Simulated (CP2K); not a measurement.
# Inner-shell spectrum of triflate, part 2 of 2

Where do the core excitations of triflate lie (S L₂,₃ edge), and which settings decide that?

CP2K 2026.2; core excitations of triflate by linear-response TDDFT with core-valence separation.

So far. Step 2 (Relaxing the start structure): The optimisation converged. Bond lengths (Å): O1–S2 1.467, S2–O3 1.468, S2–O4 1.467, S2–C5 1.889, C5–F6 1.371, C5–F7 1.383, C5–F8 1.371. Step 4 (GW2X correction, S L₂,₃ edge): The lowest line over the strength cut lies at 172.79 eV, against 169.66 eV (PBEh(45%), aug-cc-pVDZ).

**5. Another functional, S L₂,₃ edge**

Level of this step: core excitations by linear-response TDDFT with core-valence separation, all-electron GAPW, PBEh(60%), spin-orbit coupling (CP2K).

Changed: functional from PBEh(45%) to PBEh(60%).

File run.inp:

```
&GLOBAL
  PROJECT mol
  RUN_TYPE ENERGY
  PRINT_LEVEL LOW
  PREFERRED_DIAG_LIBRARY SCALAPACK
&END GLOBAL
&FORCE_EVAL
  &DFT
    BASIS_SET_FILE_NAME EMSL_BASIS_SETS
    POTENTIAL_FILE_NAME POTENTIAL
    AUTO_BASIS RI_XAS MEDIUM
    CHARGE -1
    &MGRID
      CUTOFF 300
      REL_CUTOFF 50
      NGRIDS 5
    &END MGRID
    &QS
      METHOD GAPW
    &END QS
    &POISSON
      PERIODIC NONE
      PSOLVER WAVELET
    &END POISSON
    &SCF
      SCF_GUESS ATOMIC
      EPS_SCF 1.0E-07
      MAX_SCF 60
    &END SCF
    &RELATIVISTIC
      METHOD ZORA
      ZORA_TYPE MP
      TRANSFORMATION ATOM
    &END RELATIVISTIC
    &XC
      &XC_FUNCTIONAL
        &HYB_GGA_XC_PBEH
          _BETA 0.60
        &END HYB_GGA_XC_PBEH
      &END XC_FUNCTIONAL
      &HF
        FRACTION 0.6
        &MEMORY
          MAX_MEMORY 3600
        &END MEMORY
      &END HF
    &END XC
    &XAS_TDP
      &DONOR_STATES
        DEFINE_EXCITED BY_INDEX
        ATOM_LIST 2
        STATE_TYPES 2p
        N_SEARCH 12
        LOCALIZE
      &END DONOR_STATES
      TAMM_DANCOFF T
      N_EXCITED 16
      EXCITATIONS RCS_SINGLET
      EXCITATIONS RCS_TRIPLET
      SOC
      GRID S 150 200
      &KERNEL
        RI_REGION 3
        &XC_FUNCTIONAL
          &HYB_GGA_XC_PBEH
            _BETA 0.60
          &END HYB_GGA_XC_PBEH
        &END XC_FUNCTIONAL
        &EXACT_EXCHANGE
          FRACTION 0.6
        &END EXACT_EXCHANGE
      &END KERNEL
    &END XAS_TDP
    &LOCALIZE
    &END LOCALIZE
  &END DFT
  &SUBSYS
    &CELL
      ABC 12 12 12
      PERIODIC NONE
    &END CELL
    &TOPOLOGY
      &CENTER_COORDINATES
      &END CENTER_COORDINATES
    &END TOPOLOGY
    &COORD
      O     1.556226   -0.260289    1.184859
      S     1.012104   -0.039175   -0.159935
      O     1.283174    1.287023   -0.727311
      O     1.109226   -1.168474   -1.090886
      C    -0.851889    0.024217    0.140648
      F    -1.188771    1.024255    1.016352
      F    -1.365459   -1.157669    0.642444
      F    -1.554611    0.290112   -1.006171
    &END COORD
    &KIND O
      BASIS_SET aug-cc-pVDZ
      POTENTIAL ALL
    &END KIND
    &KIND S
      BASIS_SET aug-cc-pVDZ
      POTENTIAL ALL
    &END KIND
    &KIND C
      BASIS_SET aug-cc-pVDZ
      POTENTIAL ALL
    &END KIND
    &KIND F
      BASIS_SET aug-cc-pVDZ
      POTENTIAL ALL
    &END KIND
  &END SUBSYS
&END FORCE_EVAL
```

Started as:

```bash
$ OMP_NUM_THREADS=2 cp2k.psmp -i run.inp -o run.out
```

Numbers of over 12 decimals in the logs are rounded to 6 here.

The log of the run:

```text
 [... SCF ...]
 Total energy:                                              -963.063316
 [...]
  # Start of calculations for donor state of type 2p for atom   2 of kind S
    The following localized MO(s) have been associated with the donor state(s)
    based on the overlap with the components of a minimal STO basis:
                                             Spin   MO index     overlap(sum)
                                                1         10          1.55439
[...]
1        12      1.000
    Calculations done:
    First singlet XAS excitation energy (eV):                172.939224
    First triplet XAS excitation energy (eV):                172.189586
    First SOC XAS excitation energy (eV):                    171.923891
  !===========================================================================!
  !     End of TDDFPT driven X-rays absorption spectroscopy calculations      !
  !===========================================================================!
 ENERGY| Total FORCE_EVAL ( QS ) energy [hartree]           -963.063316
```

Wall time 63 s (2 threads of Arm Neoverse V1, shared host); peak memory 1.8 GiB; 1.8 min of CPU time.

The lowest line over the strength cut lies at 172.39 eV, against 169.66 eV (PBEh(45%), aug-cc-pVDZ).

**6. Another basis, S L₂,₃ edge**

Changed: basis from aug-cc-pVDZ to pc-1.

File run.inp:

```
&GLOBAL
  PROJECT mol
  RUN_TYPE ENERGY
  PRINT_LEVEL LOW
  PREFERRED_DIAG_LIBRARY SCALAPACK
&END GLOBAL
&FORCE_EVAL
  &DFT
    BASIS_SET_FILE_NAME EMSL_BASIS_SETS
    POTENTIAL_FILE_NAME POTENTIAL
    AUTO_BASIS RI_XAS MEDIUM
    CHARGE -1
    &MGRID
      CUTOFF 300
      REL_CUTOFF 50
      NGRIDS 5
    &END MGRID
    &QS
      METHOD GAPW
    &END QS
    &POISSON
      PERIODIC NONE
      PSOLVER WAVELET
    &END POISSON
    &SCF
      SCF_GUESS ATOMIC
      EPS_SCF 1.0E-07
      MAX_SCF 60
    &END SCF
    &RELATIVISTIC
      METHOD ZORA
      ZORA_TYPE MP
      TRANSFORMATION ATOM
    &END RELATIVISTIC
    &XC
      &XC_FUNCTIONAL
        &HYB_GGA_XC_PBEH
          _BETA 0.45
        &END HYB_GGA_XC_PBEH
      &END XC_FUNCTIONAL
      &HF
        FRACTION 0.45
        &MEMORY
          MAX_MEMORY 3600
        &END MEMORY
      &END HF
    &END XC
    &XAS_TDP
      &DONOR_STATES
        DEFINE_EXCITED BY_INDEX
        ATOM_LIST 2
        STATE_TYPES 2p
        N_SEARCH 12
        LOCALIZE
      &END DONOR_STATES
      TAMM_DANCOFF T
      N_EXCITED 16
      EXCITATIONS RCS_SINGLET
      EXCITATIONS RCS_TRIPLET
      SOC
      GRID S 150 200
      &KERNEL
        RI_REGION 3
        &XC_FUNCTIONAL
          &HYB_GGA_XC_PBEH
            _BETA 0.45
          &END HYB_GGA_XC_PBEH
        &END XC_FUNCTIONAL
        &EXACT_EXCHANGE
          FRACTION 0.45
        &END EXACT_EXCHANGE
      &END KERNEL
    &END XAS_TDP
    &LOCALIZE
    &END LOCALIZE
  &END DFT
  &SUBSYS
    &CELL
      ABC 12 12 12
      PERIODIC NONE
    &END CELL
    &TOPOLOGY
      &CENTER_COORDINATES
      &END CENTER_COORDINATES
    &END TOPOLOGY
    &COORD
      O     1.556226   -0.260289    1.184859
      S     1.012104   -0.039175   -0.159935
      O     1.283174    1.287023   -0.727311
      O     1.109226   -1.168474   -1.090886
      C    -0.851889    0.024217    0.140648
      F    -1.188771    1.024255    1.016352
      F    -1.365459   -1.157669    0.642444
      F    -1.554611    0.290112   -1.006171
    &END COORD
    &KIND O
      BASIS_SET pc-1
      POTENTIAL ALL
    &END KIND
    &KIND S
      BASIS_SET pc-1
      POTENTIAL ALL
    &END KIND
    &KIND C
      BASIS_SET pc-1
      POTENTIAL ALL
    &END KIND
    &KIND F
      BASIS_SET pc-1
      POTENTIAL ALL
    &END KIND
  &END SUBSYS
&END FORCE_EVAL
```

The log of the run:

```text
 [... SCF ...]
 Total energy:                                              -962.862797
 [...]
  # Start of calculations for donor state of type 2p for atom   2 of kind S
    The following localized MO(s) have been associated with the donor state(s)
    based on the overlap with the components of a minimal STO basis:
                                             Spin   MO index     overlap(sum)
                                                1         10          1.52912
[...]
1        12      0.999
    Calculations done:
    First singlet XAS excitation energy (eV):                169.510708
    First triplet XAS excitation energy (eV):                168.781619
    First SOC XAS excitation energy (eV):                    168.502029
  !===========================================================================!
  !     End of TDDFPT driven X-rays absorption spectroscopy calculations      !
  !===========================================================================!
 ENERGY| Total FORCE_EVAL ( QS ) energy [hartree]           -962.862797
```

Run time: 35 s. Hardware: 2 threads; peak memory 1.1 GiB; 54 s of CPU time.

The lowest line over the strength cut lies at 168.95 eV, against 169.66 eV (PBEh(45%), aug-cc-pVDZ).

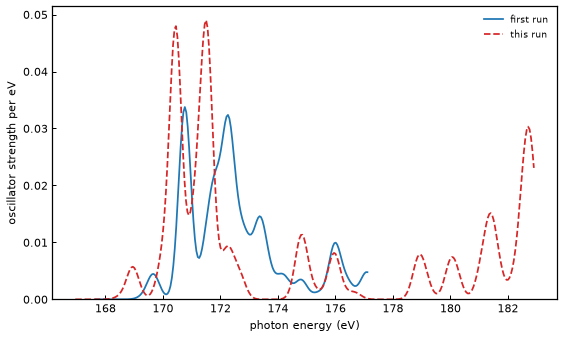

This run beside the first.

**7. The S L₂,₃ edge level by level**

```tsv
level	exact exchange (%)	S2 (eV)
PBEh(45%)	45	169.7
PBEh(60%)	60	172.4
PBEh(45%) + GW2X	45	172.8
```

First maxima of the broadened partial spectra.

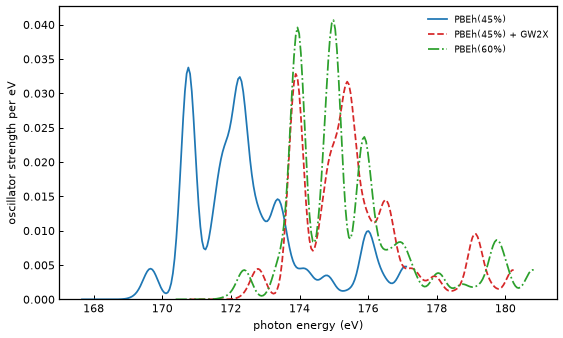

The spectrum at each level.

**8. Results**

| Quantity | Value |
| --- | --- |
| S L₂,₃ edge, leading lines, PBEh(45%) + GW2X | S2 173.89 eV |

In words: Lines are vertical, at one geometry, with no vibrational structure. GW2X ionisation energies and lines can be off by 1 to 2 eV either way, and a good line position may hide errors that cancel. Rydberg lines, and the discretised continuum above threshold, depend on the basis and the box. The ion (charge -1) is isolated, with no counter-ion or solvent. In an isolated anion many lines lie above the ionisation threshold and are held only by the finite basis.

[Banner, clock and machine lines of the logs are left out without a mark of their own.]

[Logs are printed without paths, hosts, clocks, repeated set-up lines and the standing remarks that a program may print on its own settings, such as how far it seeks lower states.]

[Hosts, paths, dates, database ids (printed as entryN), source tags and the programs' standing remarks are cut or masked in the printed files.]
